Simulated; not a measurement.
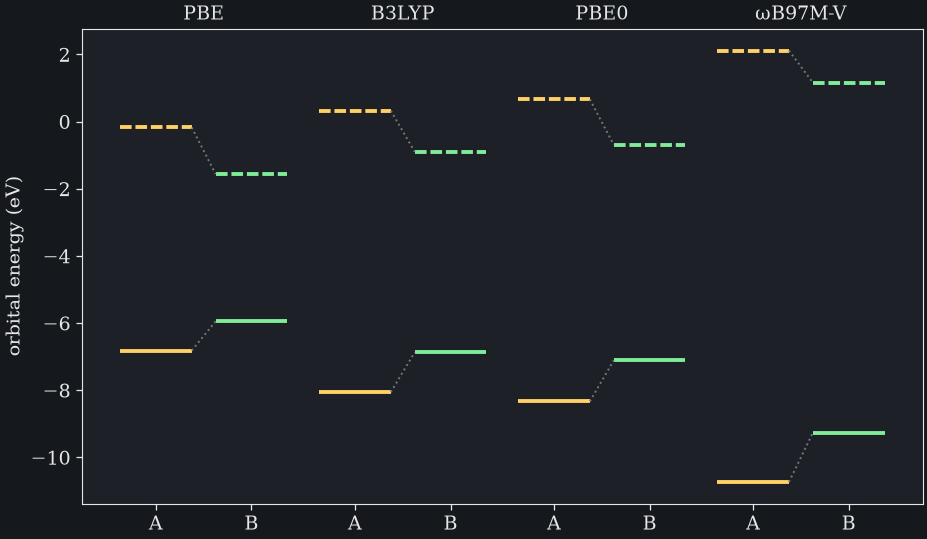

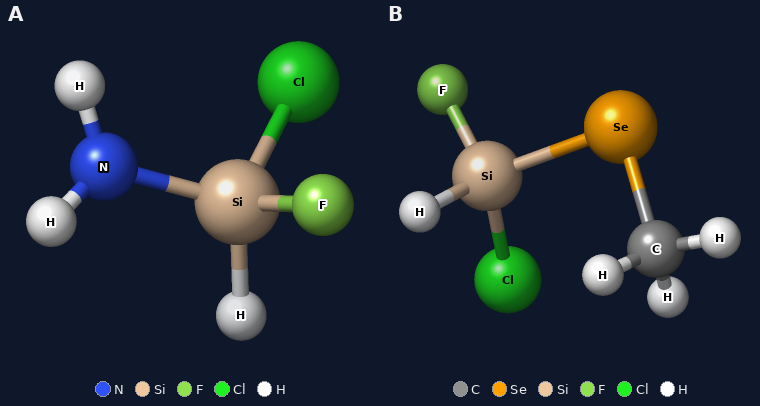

One change: A, SiNH₃ClF (SMILES N[Si@H](F)Cl), becomes B, CH₄ClFSeSi (SMILES C[Se][Si@@H](F)Cl). NH₂ on Si is replaced by CH₃Se (bound through Se). HOMO (solid) and LUMO (dashed) computed in def2-TZVPP at PBE0-D4/def2-TZVP geometries, both minima by their frequencies, gas phase. Empty levels above zero depend strongly on the basis.

Question: What does the change do to HOMO and LUMO?

Answer: PBE: the HOMO rises by 0.87 eV, the LUMO falls by 1.39 eV, and the separation goes from 6.65 to 4.39 eV. B3LYP: the HOMO rises by 1.19 eV, the LUMO falls by 1.23 eV, and the separation goes from 8.39 to 5.97 eV. PBE0: the HOMO rises by 1.22 eV, the LUMO falls by 1.36 eV, and the separation goes from 9.00 to 6.42 eV. ωB97M-V: the HOMO rises by 1.47 eV, the LUMO falls by 0.96 eV, and the separation goes from 12.85 to 10.42 eV.

Question: Do the functionals agree on the effect?

Answer: They agree on the direction for both levels; the HOMO shift lies between 0.87 and 1.47 eV and the LUMO shift between −1.39 and −0.96 eV, while the separations themselves differ by up to 6.2 eV between functionals.

Caveats: one conformer of each flexible molecule.
